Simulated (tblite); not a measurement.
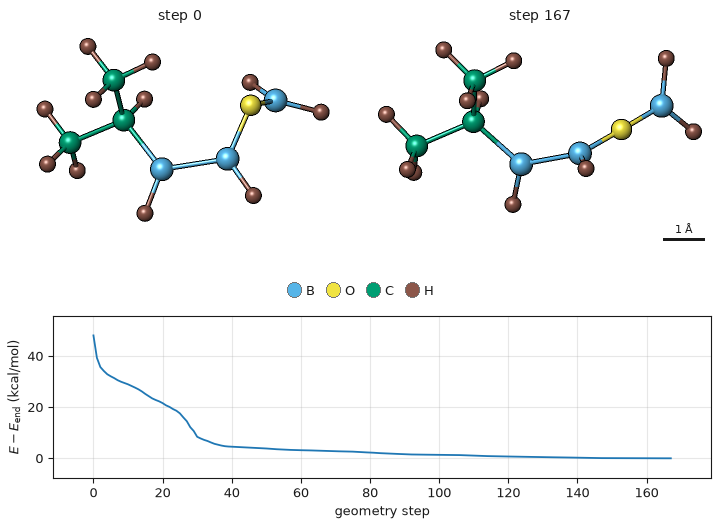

First and last geometry of a relaxation of C3H11B3O, with the history of the run. The picture is a ball-and-stick view, seen face on.

Computed with GFN2-xTB geometry optimisation, gas phase in tblite. 

Read the history and describe the run.

Answer. It converged. Over 167 geometry steps the energy falls by 48.1 kcal/mol. The atom that moves furthest after the best rigid fit is an H atom (2.44 Å). Largest moves by element: H 2.44 Å, O 0.91 Å, B 0.67 Å, C 0.47 Å. Near-neighbour distances that change, for instance: B–O 1.474 → 1.293 Å, B–O 1.447 → 1.304 Å, B–C 1.619 → 1.585 Å, C–H 1.117 → 1.090 Å. Among the angles between lasting bonds that change: B–O–B 106.0° → 178.0°, B–C–H 108.3° → 102.6°, B–C–C 109.8° → 115.0°. Among other motions, groups turn about B–B by about 85°, B–C by about 40°. The run took 1.6 s on 1 thread of Arm Neoverse N1, with other jobs on the host.
